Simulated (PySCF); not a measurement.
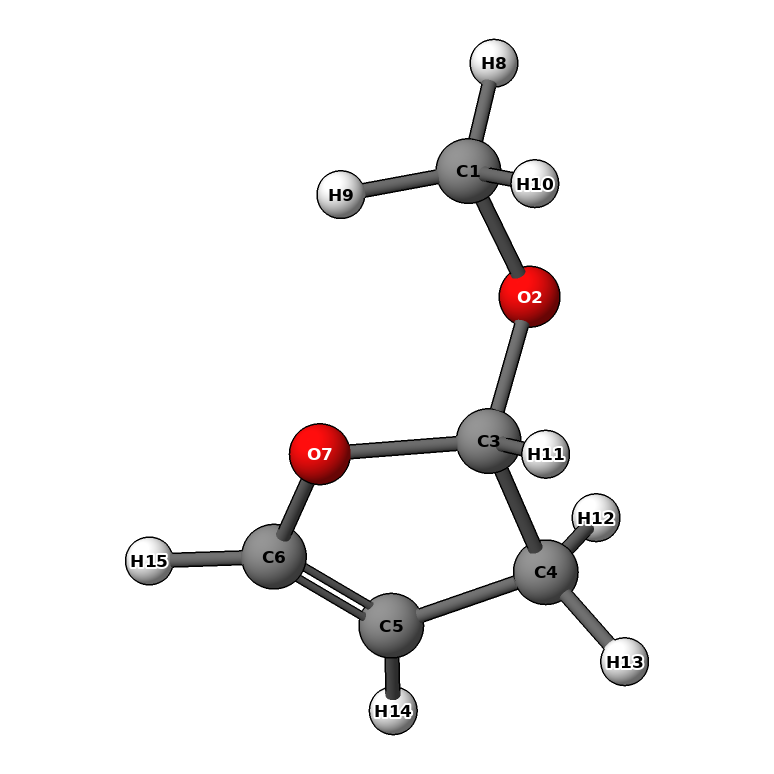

The questions are on isotropic NMR shieldings of the H atoms. Geometry: a distorted geometry made from a computed GFN2-xTB structure, not a minimum. Method: GIAO PBE0/pcSseg-1 NMR shielding, non-relativistic, gas phase (PySCF 2.14.0).

Give the isotropic NMR shieldings of the H atoms atom by atom.

| atom | σ (ppm) |
| --- | --- |
| H8 | 28.34 |
| H9 | 26.59 |
| H10 | 27.85 |
| H11 | 25.39 |
| H12 | 28.79 |
| H13 | 28.74 |
| H14 | 27.06 |
| H15 | 24.84 |

The PBE0/pcSseg-1 NMR shielding run behind this (15 atoms in its input) took 36 s (wall time) on one thread (processor not recorded).
